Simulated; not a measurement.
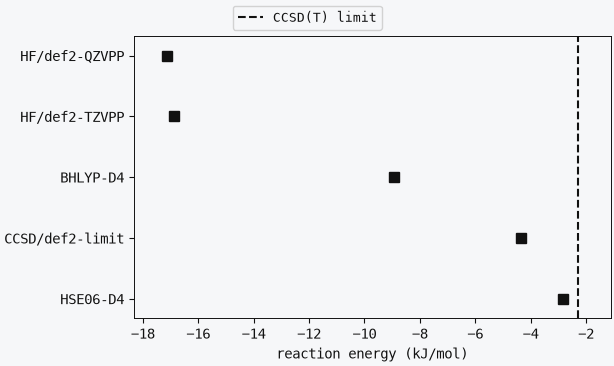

Electronic reaction energy of C₂H₉BOSi (B[SiH](C)CO) + HF (F) → C₂H₈BFSi (B[SiH](C)CF) + H₂O (O) (SMILES in brackets) at several levels (functionals in def2-TZVPP unless a basis is named), isolated molecules at PBE0-D4 triple-zeta geometries, minima by their frequencies, no zero-point or thermal terms. The line is frozen-core CCSD(T) at the basis limit (MP2 extrapolated from triple and quadruple zeta, plus CCSD(T) less MP2 in a smaller set).

Question: What do zero-point energy and temperature add?

Answer: Zero-point change −0.8 kJ/mol; at 298.15 K and 1 bar the CCSD(T) limit plus thermal terms gives an enthalpy of reaction of −2.8 and a free energy of −6.3 kJ/mol (harmonic PBE0-D4 modes, ideal gas).

Question: What range do the values span, the line included?

Answer: From −17.1 kJ/mol (HF/def2-QZVPP) to −2.3 kJ/mol (CCSD(T) limit).

Caveats: one conformer of each flexible molecule.
